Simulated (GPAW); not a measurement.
# SrTl: crystal density minus free atoms

SrTl in the cubic space group Pm3̄m, a = 4.135 Å. The map shows the electron density less that of free, spherical, neutral atoms set at the same places, in a plane through a Tl atom and its nearest Sr neighbour. It comes from a density by PBE in GPAW (a 450 eV cutoff and 6 × 6 × 6 k-points). The geometry is the one relaxed with PBE. Red marks more electrons than in the free atoms, blue fewer; grey discs hide the 0.65 Å about each nucleus in or near the plane.

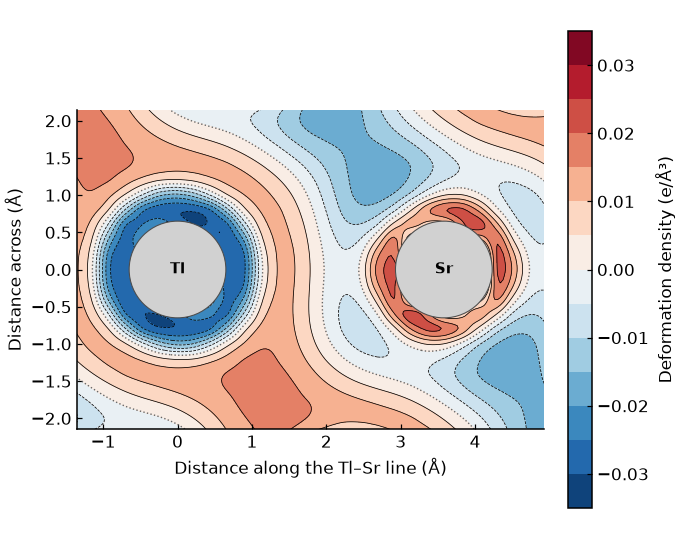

Tl and Sr are 3.58 Å apart. Along the line between them the deformation density peaks 0.71 Å from Sr, at 0.030 e/Å³; halfway it is 0.005 e/Å³. There is no strong ridge between the nuclei, as is usual for metals, whose bonding electrons are spread over the whole crystal. Summed over the region nearest to each atom, the charges are Tl −0.16 e and Sr +0.16 e (positive: electrons lost). In the whole cell, more than half an ångström from the nuclei, the deformation density runs from −0.043 to 0.033 e/Å³. The run says nothing on whether this crystal structure is the stable one.

Unless a measurement is named, the values are calculated.

The run (GPAW, SCF and density, PBE, SrTl, 2 atoms, k-mesh 6×6×6, cutoff 450 eV) took 6.2 s on 4 MPI ranks of Arm Neoverse V1, shared host.
